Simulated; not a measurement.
System: OsPt, space group Pm-3m, 2 atoms in the cell, a structure borrowed from another compound.

Space group Pm-3m (No. 221). a = 3.118 Å, b = 3.118 Å, c = 3.118 Å, α = 90.00°, β = 90.00°, γ = 90.00°
```json
{"atom": "Pt", "site": "1b", "symmetry": "m-3m", "x": "0.5000", "y": "0.5000", "z": "0.5000"}
{"atom": "Os", "site": "1a", "symmetry": "m-3m", "x": "0.0000", "y": "0.0000", "z": "0.0000"}
```

Level of theory: DFT with r2SCAN, PAW plane waves, no spin polarisation, 11×11×11 k mesh, 500 eV cutoff, Fermi-Dirac smearing of 0.1 eV.

What will the band structure and density of states look like? The path is Γ–X–M–Γ–R–X–R–M.

A metal: 4 bands cross the Fermi level along this path. Bands cross the Fermi level on every line of the path. At M the nearest levels lie 0.24 eV below and 0.11 eV above the Fermi level. The density of states at the Fermi level isn't well fixed here: it changes fast, and within 0.3 eV it runs from 1.5 to 3.4 per eV and cell.

The structure was built from a prototype or by substitution, so it need not be a known phase. Spin-orbit coupling is left out, which matters for Pt and Os. The run has no spin polarisation, and a density of states this high at the Fermi level may favour a magnetic state.

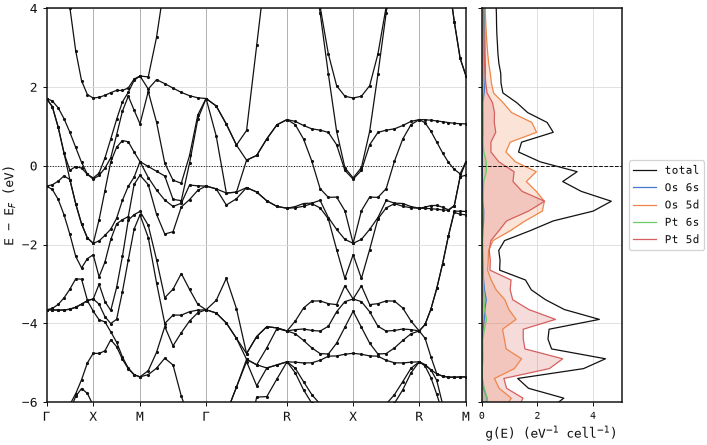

Band structure and density of states. Energies are counted from the Fermi level. The path runs straight from each named point to the next. The partial curves are projected on Löwdin-orthogonalised atomic shells.

Time and hardware: the run behind this (2 atoms in its input) took 28 s on one thread (processor not recorded). The program was a development build.
